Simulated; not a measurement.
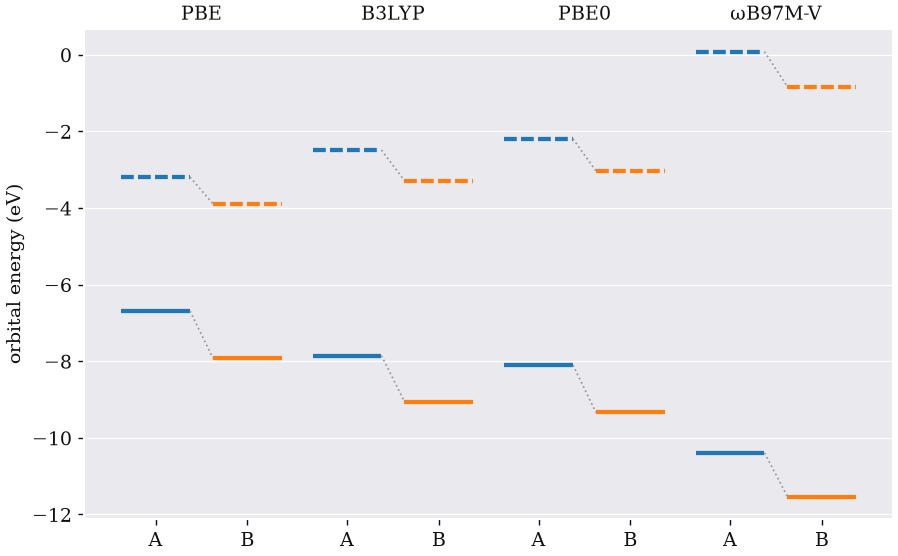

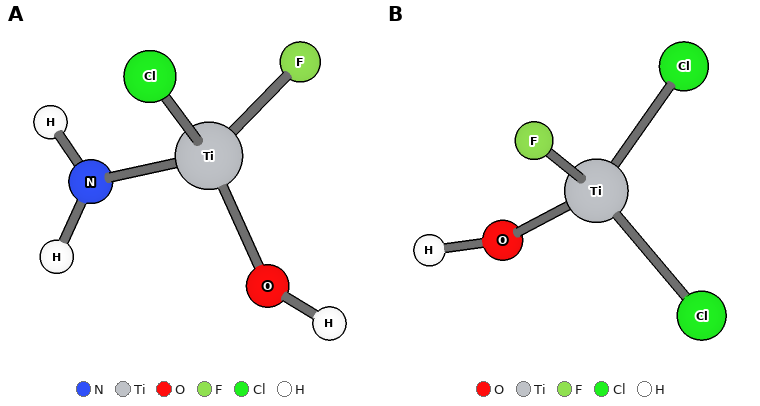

One change: A, TiNH₃OClF (SMILES [NH2][Ti@@]([OH])([F])[Cl]), becomes B, TiHOCl₂F (SMILES [OH][Ti]([F])([Cl])[Cl]). NH₂ on Ti is replaced by Cl. HOMO (solid) and LUMO (dashed) computed in def2-TZVPP at PBE0-D4/def2-TZVP geometries, both minima by their frequencies, gas phase. Empty levels above zero depend strongly on the basis.

> What does the change do to HOMO and LUMO?

PBE: the HOMO falls by 1.23 eV, the LUMO falls by 0.70 eV, and the separation goes from 3.50 to 4.03 eV. B3LYP: the HOMO falls by 1.20 eV, the LUMO falls by 0.80 eV, and the separation goes from 5.37 to 5.77 eV. PBE0: the HOMO falls by 1.24 eV, the LUMO falls by 0.84 eV, and the separation goes from 5.91 to 6.30 eV. ωB97M-V: the HOMO falls by 1.14 eV, the LUMO falls by 0.91 eV, and the separation goes from 10.47 to 10.70 eV.

> Do the functionals agree on the effect?

They agree on the direction for both levels; the HOMO shift lies between −1.24 and −1.14 eV and the LUMO shift between −0.91 and −0.70 eV, while the separations themselves differ by up to 7.0 eV between functionals.
